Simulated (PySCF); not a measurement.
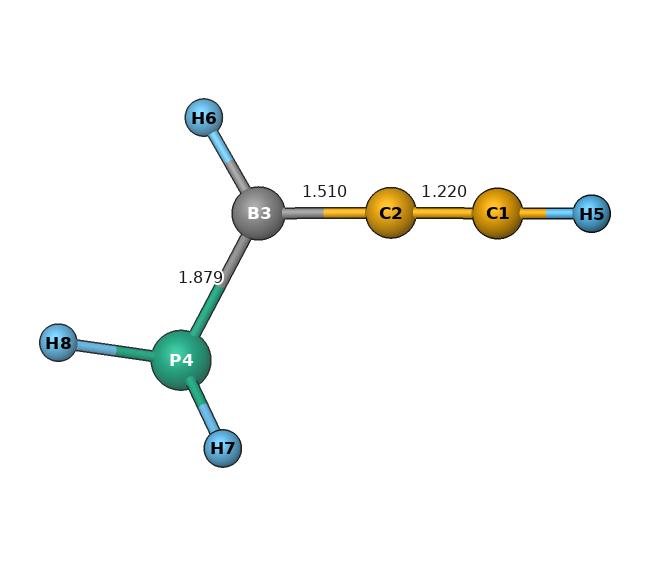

The numbers beside the sticks are distances in Å. Sticks don't show bond order. Computed geometry: PBE0-D3(BJ)/def2-SVP optimisation. No frequency run is at hand to confirm it as a minimum.

**Which of the marked bonds are single, double, triple or aromatic?**

C1–C2 triple; C2–B3 single; B3–P4 single.

**Write the SMILES.**

C#CBP

Timing: the PBE0-D3(BJ)/def2-SVP geometry optimisation behind this (8 atoms in its input) needed 11 s of wall time on one thread of Arm Neoverse V2, with a peak memory of 0.33 GiB. The host was shared with other jobs.
